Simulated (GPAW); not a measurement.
# Where the electrons go in Se

Se, trigonal, space group P3₁21 (No. 152); a = 4.460 Å and c = 5.064 Å. The map shows the electron density less that of free, spherical, neutral atoms set at the same places, in a plane through a Se atom and its nearest neighbour. It comes from a density by PBE in GPAW (a 450 eV cutoff and 5 × 5 × 4 k-points). The cell and the atoms were relaxed with PBE first. Red marks more electrons than in the free atoms, blue fewer; grey discs hide the 0.65 Å about each nucleus in or near the plane.

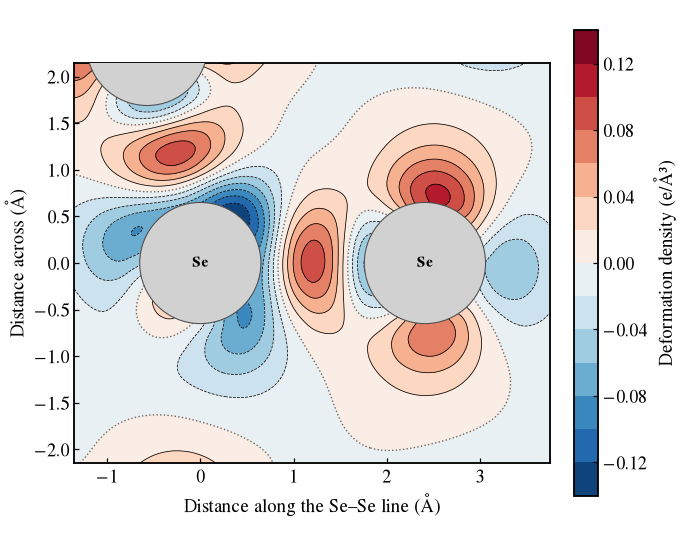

The two atoms are 2.41 Å apart, and the deformation density between them is highest about halfway, at 0.103 e/Å³. This pile-up between the nuclei is the sign of a covalent bond. In the whole cell, more than half an ångström from the nuclei, the deformation density runs from −0.149 to 0.122 e/Å³.

Values given without a source come from calculations.

Cost of the run (GPAW, SCF and density, PBE, Se, 3 atoms, k-mesh 5×5×4, cutoff 450 eV): 4.9 s of wall time on 8 MPI ranks of Arm Neoverse V2, shared host.
